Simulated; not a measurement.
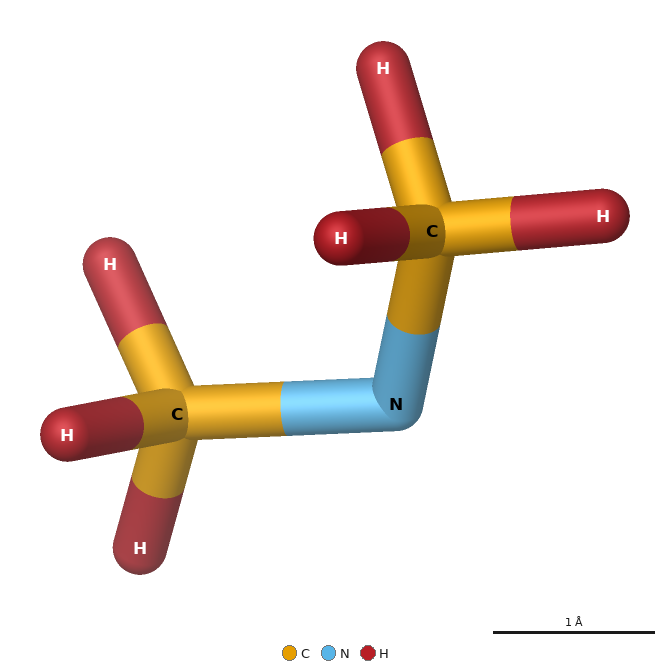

The picture shows the input geometry.

The calculation was set up as follows.

```yaml
crystal:
  periodic: [false, false, false]
  atoms:
    - {symbol: C, position_ang: [-0.215547, 0.815397, -0.773220]}
    - {symbol: N, position_ang: [0.473268, -0.400468, -0.660073]}
    - {symbol: C, position_ang: [0.309995, -0.895321, 0.641489]}
    - {symbol: H, position_ang: [-1.330560, 0.751972, -0.567828]}
    - {symbol: H, position_ang: [-0.118525, 1.248187, -1.781921]}
    - {symbol: H, position_ang: [0.125452, 1.624678, -0.053324]}
    - {symbol: H, position_ang: [-0.767274, -1.081610, 0.948507]}
    - {symbol: H, position_ang: [0.834452, -1.853960, 0.783431]}
    - {symbol: H, position_ang: [0.688738, -0.208865, 1.462950]}
basis:
  gaussian: {orbitals: def2-SVP}
total_charge: -1
hamiltonian: {xc: {name: r2SCAN}, dispersion: d3bj}
md: {timestep: 2 fs, n_steps: 30, ensemble: nvt_langevin, temperature: 300, initial_velocities: maxwell_boltzmann, friction: 0.01, seed: 280}
```

Command:

```sh
dft run in.yaml --threads 2 --pin off --events-out ev --progress --plain --max-ram 32768MiB --backend cpu
```

What the program printed (its end):

```
mean field -3654.71127766 eV, -134.3081622018 hartree, gradient 2.3e-5 eV, S^2 0.000000; 1 other end points of the search recorded, 0 dependent functions left out
the calculation of the forces begins
reference -3654.71128614 eV, -134.3081625134 hartree; 13, 13 occupied and 59, 59 virtual orbitals, 836 factors
md step    30: t =    60.00 fs  T =   266.4 K  F+E_penalty+E_count = -3654.74388850 eV  E_kin = 0.309860 eV  (29 SCF iters, 3 dispersion substeps)
Total energy: -3654.74389698 eV, -134.3093609395 hartree
Atom 0 at    -0.183384     0.846502    -0.650948 Å, force    -0.408661     0.852121    -0.494187 eV/Å
Atom 1 at     0.603550    -0.276795    -0.784416 Å, force     0.233830     0.429629    -1.093479 eV/Å
Atom 2 at     0.402272    -1.033255     0.307257 Å, force    -0.844598    -2.706996     1.095343 eV/Å
Atom 3 at    -1.293585     0.649963    -0.420307 Å, force    -0.125039    -0.149450    -0.235041 eV/Å
Atom 4 at    -0.149326     1.458628    -1.582384 Å, force    -0.176460     0.260364     0.079819 eV/Å
Atom 5 at     0.008857     1.598935     0.208981 Å, force     0.393775    -0.074256     0.067045 eV/Å
Atom 6 at    -0.751151    -1.362445     0.560999 Å, force     0.741443     0.477638    -0.192404 eV/Å
Atom 7 at     0.886885    -2.063077     0.301725 Å, force     0.061046     0.438743    -0.216690 eV/Å
Atom 8 at     0.723369    -0.618297     1.288753 Å, force     0.124663     0.472206     0.989595 eV/Å
Dipole moment:    -0.038114     0.081446     0.078659 e Å
```

The calculation finished and met its thresholds.

The calculation behind this (9 atoms in its input) took 39 s of wall time on 2 threads (processor not recorded). The program was a development build.
